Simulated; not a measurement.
# (NaCl)3 ring (Na₃Cl₃): geometry optimisation

Aim: relax (NaCl)3 ring (Na₃Cl₃) at this level.

The runs use an electronic-structure code; RKS r2SCAN-D4/def2-SVP.

### Step 1. The system as given

6 atoms, charge 0, spin multiplicity 1.

Atoms are counted from 1 here; the program's logs count them from 0.

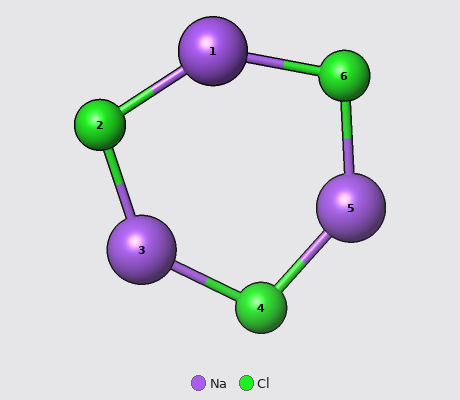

Start geometry, drawn with sodium purple, chlorine green; atoms are numbered from 1 in the order of the file.

Geometry (Å):

```xyz
6
Cl3Na3
Na    1.5382   -1.6594    0.3239
Cl   -0.5407   -2.4946   -0.7872
Na   -2.0004   -0.4757   -1.0030
Cl   -1.7933    1.9384   -0.3838
Na    0.4616    2.1367    0.6790
Cl    2.3346    0.5546    1.1711
```

### Step 2. Relaxation

Input file input.yaml:

```yaml
crystal:
  periodic: [false, false, false]
  atoms:
    - { symbol: Na, position_ang: [1.5382, -1.659433, 0.323934] }
    - { symbol: Cl, position_ang: [-0.540661, -2.494564, -0.787192] }
    - { symbol: Na, position_ang: [-2.00043, -0.475657, -1.002986] }
    - { symbol: Cl, position_ang: [-1.79332, 1.938351, -0.383819] }
    - { symbol: Na, position_ang: [0.461617, 2.136728, 0.67896] }
    - { symbol: Cl, position_ang: [2.334593, 0.554575, 1.171104] }
basis:
  gaussian: { orbitals: def2-SVP }
hamiltonian:
  xc: r2scan
  dispersion: d4
output:
  forces: true
relax:
  f_tol: 0.003
  max_steps: 120
```

Started as:

```bash
dft run input.yaml --threads 1 --pin off --max-ram 2560MiB --backend cpu --events-out ev --progress --plain --runs-dir out
```

Output, shortened:

```text
Warning: RAYON_NUM_THREADS=1 ignored (pool sized by the plan → 1); use --threads N
[...]
Functional definition: r2SCAN
[...]
1110 factors; their error is unknown
[...]
mean field -50805.19259103 eV, -1867.0563907241 hartree, gradient 3.3e-5 eV, S^2 0.000000; 0 other end points of the search recorded, 0 dependent functions left out
[...]
reference -50805.19261622 eV, -1867.0563916495 hartree; 42, 42 occupied and 57, 57 virtual orbitals, 1110 factors
relax step   1: F+E_penalty+E_count = -50805.23005523 eV  Δ(F+E_penalty+E_count) = +0.000e0 eV  max|allowed force component| = 2.275e-2 eV/Å  Δτ_max = 0.0000 Å  (21 SCF iters, accepted)
[...]
relax step   2: F+E_penalty+E_count = -50805.23083561 eV  Δ(F+E_penalty+E_count) = -7.804e-4 eV  max|allowed force component| = 6.783e-3 eV/Å  Δτ_max = 0.0130 Å  (25 SCF iters, accepted)
[...]
relax step   3: F+E_penalty+E_count = -50805.23087228 eV  Δ(F+E_penalty+E_count) = -3.667e-5 eV  max|allowed force component| = 5.884e-4 eV/Å  Δτ_max = 0.0030 Å  (21 SCF iters, accepted)
1110 factors; their error is unknown
[...]
mean field -50805.19326371 eV, -1867.0564154445 hartree, gradient 6.4e-6 eV, S^2 0.000000; 1 other end points of the search recorded, 0 dependent functions left out
[...]
reference -50805.19328891 eV, -1867.0564163707 hartree; 42, 42 occupied and 57, 57 virtual orbitals, 1110 factors
Total energy: -50805.23089748 eV, -1867.0577984600 hartree
Atom 0 at     1.548661    -1.671128     0.327113 Å, force    -0.000208    -0.000112     0.000450 eV/Å
Atom 1 at    -0.537684    -2.482733    -0.784105 Å, force     0.000192     0.000588    -0.000231 eV/Å
Atom 2 at    -2.013475    -0.478318    -1.009489 Å, force     0.000296     0.000005     0.000094 eV/Å
Atom 3 at    -1.786138     1.930015    -0.381572 Å, force    -0.000027    -0.000195     0.000410 eV/Å
Atom 4 at     0.464564     2.150310     0.682406 Å, force     0.000141    -0.000312    -0.000489 eV/Å
Atom 5 at     2.324071     0.551854     1.165647 Å, force    -0.000394     0.000025    -0.000234 eV/Å
Dipole moment:    -0.000377     0.001290     0.000052 e Å
```

It took 23 s on 1 thread of Intel Xeon 6975P-C (Granite Rapids), shared host; peak memory 0.21 GiB.

The steps of the relaxation:

```
step  energy from step 1 (eV)  largest force component (eV/Å)
   1                   0.0000                          0.0228
   2                  -0.0008                          0.0068
   3                  -0.0008                          0.0006
```

Bond lengths before and after, largest changes first:

```
   bond  before (Å)  after (Å)  change (Å)
Na1–Cl6       2.501      2.499      -0.002
Na3–Cl4       2.501      2.499      -0.002
Na1–Cl2       2.501      2.499      -0.001
Cl4–Na5       2.501      2.499      -0.001
Na5–Cl6       2.501      2.499      -0.001
Cl2–Na3       2.501      2.499      -0.001
```

### Step 3. What came out

```
             quantity      value
        energy gained  0.0008 eV
root mean square move    0.014 Å
        dipole moment     0.01 D
```

Bond lengths: Na1–Cl2 2.499 Å, Na1–Cl6 2.499 Å, Cl2–Na3 2.499 Å, Na3–Cl4 2.499 Å, Cl4–Na5 2.499 Å, Na5–Cl6 2.499 Å. Angles: Cl2–Na1–Cl6 134.2°, Na1–Cl2–Na3 105.8°, Cl2–Na3–Cl4 134.1°, Na3–Cl4–Na5 105.9°, Cl4–Na5–Cl6 134.1°, Na1–Cl6–Na5 105.9°. No frequencies were computed here.
